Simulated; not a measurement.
# Simulated STM of Ta2CF2 MXene, 2 layers, AB, part 3 of 3

Aim: Tersoff-Hamann images and vacuum spectra of Ta2CF2 MXene, 2 layers, AB.

Plane-wave DFT, PBE-D3(BJ), built-in PAW (the session's first sound run).

So far. Step 2 (Relaxing the slab): The lattice constant a goes from 3.226 to 3.174 Å. Step 3 (Images and spectra): Over the biases and setpoints the corrugation runs from 0.012 to 0.28 Å.

### 5. The same run with other settings: efield.ramp_width = 0.04

Level of this step: plane-wave DFT, PBE-D3(BJ), built-in PAW; Tersoff-Hamann images.

Another changed input: it repeats the earlier run that gave the images with efield.ramp_width from 0.06 to 0.04; its output block differs too.

input.yaml reads:

```yaml
crystal:
  lattice:
    - [3.1744352963, 0.0, 0.0]
    - [-1.5872176481, 2.7491416093, 0.0]
    - [0.0, 0.0, 29.825160456]
  atoms:
    - { symbol: F, position: [0.3333333333, 0.6666666667, 0.2849942756] }
    - { symbol: Ta, position: [0.6666666667, 0.3333333333, 0.3323577546] }
    - { symbol: C, position: [0.0, 0.0, 0.3692592679] }
    - { symbol: Ta, position: [0.3333333333, 0.6666666667, 0.406151665] }
    - { symbol: F, position: [0.6666666667, 0.3333333333, 0.4532465555] }
    - { symbol: F, position: [0.6666666667, 0.3333333333, 0.5467534445] }
    - { symbol: Ta, position: [0.0, 0.0, 0.593848335] }
    - { symbol: C, position: [0.3333333333, 0.6666666667, 0.6307407321] }
    - { symbol: Ta, position: [0.6666666667, 0.3333333333, 0.6676422454] }
    - { symbol: F, position: [0.0, 0.0, 0.7150057244] }
kpoints:
  mp_grid: { grid: [24, 24, 1] }
hamiltonian:
  xc: pbe
  dispersion: d3bj
scf:
  occupations: { method: fermi_dirac, width: 0.05 }
  convergence: { dr2_threshold: 1.0e-09 }
  n_extra_bands: 18
efield:
  axis: 3
  dipole_correction: true
  ramp_position: 0.97
  ramp_width: 0.04
output:
  band_densities: [{ e_range: [-1.5, 0] }, { e_range: [0, 1.5] }]
  write_potential: true
  write_density: true
  volumetric_format: npy
basis:
  ecutwfc: "600 eV"
```

Started as:

```sh
$ dft run input.yaml --threads 2 --pin off --max-ram 3072MiB --backend cpu --events-out ev --progress --plain --runs-dir out
```

Numbers of over 12 decimals in the logs are rounded to 6 here.

The program printed:

```text
[...]
Crystal: 10 atoms, lattice volume = 260.283 Å³
Basis set: ecut = 600 eV, 8687 PW (Γ)
Bands: 62, of which v1, the nominal top of the filled ones, is band 44 counted from 1 (43 counted from 0)
Symmetry: 6 space group operations
k-points: 61 of 576 (time reversal used)
[...]
SCF iter   1: F=—  HF=-43471.264366 eV  |F-HF|=—  |Δ(HF+E_count)|=         —  Δρ=6.07e-3  dr2=3.36e-1  ethr=1.77e-3  p=-0.000 e·Å  D=-2.80e-4 V/Å  ΔV_dip=0.01 eV  dr2_dipole=5.16e-5  V_vac-E_F(+/−)=4.75/4.74 eV  ⟨swp⟩=7.8  Hψ=18287  notcnv=0  defer=201
[...]
SCF iter   9: F=-43471.196012 eV  HF=-43471.196012 eV  |F-HF|=5.09e-11  |Δ(HF+E_count)|=   5.88e-9  Δρ=3.32e-7  dr2=3.12e-10  ethr=1.14e-12  p=0.000 e·Å  D=1.01e-7 V/Å  ΔV_dip=-0.00 eV  dr2_dipole=2.62e-13  V_vac-E_F(+/−)=3.83/3.83 eV  ⟨swp⟩=15.3  Hψ=16020  notcnv=0
SCF 1 converged in 9 iterations: F = -43471.196012 eV  dr2 = 3.12e-10
[...]
SCF converged after 9 iterations
Free energy (F): -43471.196012 eV
[...]
Internal energy: -43471.178560 eV  (E = F + TS)
E sigma→0 (E₀):  -43471.187286 eV
Entropy (-TS):   -0.017453 eV (-1.745 meV/atom)
Fermi energy:    5.212999 eV
Dipole field:    D = -0.000001 V/Å  (p = -0.000001 e·Å, saw-weighted, corrected)
Work function:   Φ+ = 3.8297 eV   Φ− = 3.8297 eV
[...]
--- Band table (eV; the first three rows and the last of 61) ---
  k-point 0: bands = [... 40 lower, 3.4896, 3.4896, 3.4897, 3.4897, 4.5080, 4.5227, 5.6805, 5.9177, ... 14 higher]
  k-point 1: bands = [... 40 lower, 3.4208, 3.4217, 3.5308, 3.5312, 4.5183, 4.5314, 5.7657, 6.0117, ... 14 higher]
  k-point 2: bands = [... 40 lower, 3.2384, 3.2401, 3.6527, 3.6535, 4.5483, 4.5591, 5.9346, 6.1887, ... 14 higher]
  k-point 60: bands = [... 40 lower, 4.0310, 4.0310, 4.5633, 4.5813, 4.5813, 4.6289, 7.1275, 7.1275, ... 14 higher]
--- Band densities, each state counted as filled ---
  window                                       electrons  max residual (eV)  cut levels
  e_range: [-1.5, 0]                            3.444444             4.4e-6           0
  e_range: [0, 1.5]                             7.472222             4.9e-4           0
```

Elapsed: 3.5 min, on 2 threads of Arm Neoverse N1, shared host; peak memory 1.9 GiB.

Numbers from this step:

```yaml
dipole_along_the_normal: -7.22e-7 e·Å
```

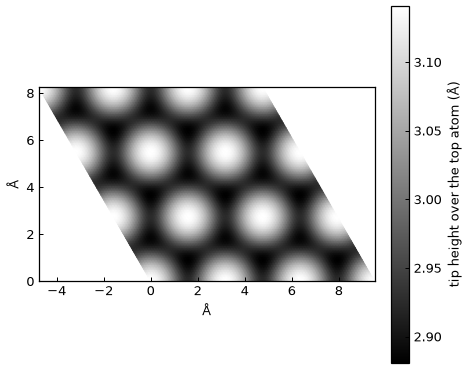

Tip height over the top atom over a1 and a2. Constant current at the density 3.342e-06 e/Å^3, sample bias -1.5 V. The cell is repeated, with its origin at the lower left corner.

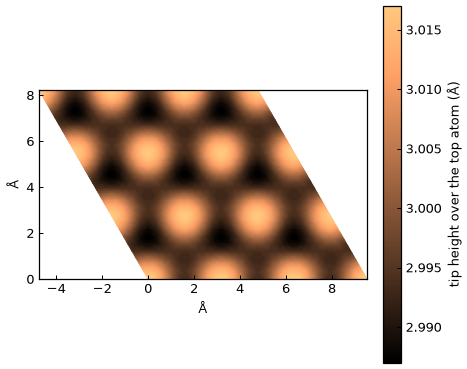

Tip height over the top atom over a1 and a2. Constant current at the density 2.159e-04 e/Å^3, sample bias +1.5 V. The cell is repeated, with its origin at the lower left corner.

```
                                    quantity  this run  earlier run  difference
              work function, upper face (eV)     3.830        3.830      4.8e-6
              decay constant at -1.5 V (Å⁻¹)     1.206        1.206     -1.3e-6
corrugation at -1.5 V, setpoint from 3 Å (Å)    0.2618       0.2618      2.2e-7
              decay constant at +1.5 V (Å⁻¹)    0.8904       0.8904      3.2e-5
corrugation at +1.5 V, setpoint from 3 Å (Å)   0.03029      0.03031     -2.3e-5
```

Nothing in the table moves by 0.01 in its unit.

### 6. Results

```
work function                                                         : 3.83 eV
filled states, sample bias -1 V, setpoint the mean density at 3 Å     : corrugation 0.26 Å, highest over F
filled states, sample bias -1 V, setpoint the mean density at 4.5 Å   : corrugation 0.075 Å, highest over F
filled states, sample bias -1.5 V, setpoint the mean density at 3 Å   : corrugation 0.26 Å, highest over F
filled states, sample bias -1.5 V, setpoint the mean density at 4.5 Å : corrugation 0.078 Å, highest over F
filled states, sample bias -2.5 V, setpoint the mean density at 3 Å   : corrugation 0.28 Å, highest over F
filled states, sample bias -2.5 V, setpoint the mean density at 4.5 Å : corrugation 0.079 Å, highest over F
empty states, sample bias +1 V, setpoint the mean density at 3 Å      : corrugation 0.044 Å, highest over F
empty states, sample bias +1 V, setpoint the mean density at 4.5 Å    : corrugation 0.014 Å, highest over F
empty states, sample bias +1.5 V, setpoint the mean density at 3 Å    : corrugation 0.030 Å, highest over F
empty states, sample bias +1.5 V, setpoint the mean density at 4.5 Å  : corrugation 0.013 Å, highest over F
empty states, sample bias +2.5 V, setpoint the mean density at 3 Å    : corrugation 0.025 Å, highest over F
empty states, sample bias +2.5 V, setpoint the mean density at 4.5 Å  : corrugation 0.012 Å, highest over F
```

What this shows: The bright spots lie over F in the filled states and over F in the empty states, with corrugations from 0.012 to 0.28 Å. Between 3 and 5 Å the density falls as exp(−2κz) with κ from 0.82 to 1.23 Å⁻¹, so the current drops by a factor of 5.2 to 12 per ångström. The Tersoff-Hamann model takes an s-wave tip and leaves out forces between tip and sample. The main runs have no spin polarisation; a magnetic state could lie lower and would change these results. Spin-orbit coupling is left out, which matters for the bands of elements this heavy. The MXene's terminations sit over the metal atoms of its far layer; the site over carbon or nitrogen, which some compounds prefer, was not run.

[Logs are printed without paths, hosts, clocks, repeated set-up lines and the standing remarks that a program may print on its own settings, such as how far it seeks lower states.]

[Hosts, paths, dates, database ids (printed as entryN), source tags and the programs' standing remarks are cut or masked in the printed files.]
